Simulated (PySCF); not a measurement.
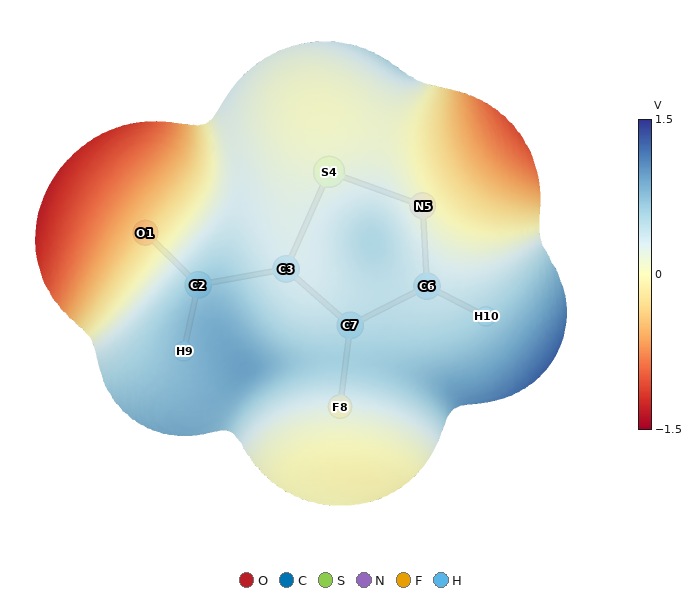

*C4H2FNOS. The electrostatic potential painted on the density surface at 0.001 e/bohr³, seen across its widest extent; the colour scale runs from red (negative) to blue (positive).*

Geometry: GFN2-xTB.

The calculation used PBE0/pcSseg-1, SCF density, gas phase, non-relativistic (PySCF).

```xyz
10

O    -2.6935    0.8781    0.6545
C    -1.9184    0.1233    0.1293
C    -0.4732    0.2478    0.1749
S     0.3708    1.5122    0.9976
N     1.8349    0.9623    0.5918
C     1.7815   -0.1278   -0.1340
C     0.4810   -0.5774   -0.4001
F     0.1915   -1.6617   -1.1173
H    -2.2553   -0.7577   -0.4497
H     2.6896   -0.5945   -0.4694
```

Q: Describe the electrostatic potential map.

A: The most negative region (about −1.3 V) lies over O1, the most positive (about +1.2 V) over H10. O1 is a likely acceptor of a hydrogen bond.

Run time: the PBE0/pcSseg-1 NMR shielding run behind this (10 atoms in its input) took 31 s (wall time) on one thread of Arm Neoverse N1, with a peak memory of 0.71 GiB. The host was shared with other jobs, which can slow a run.
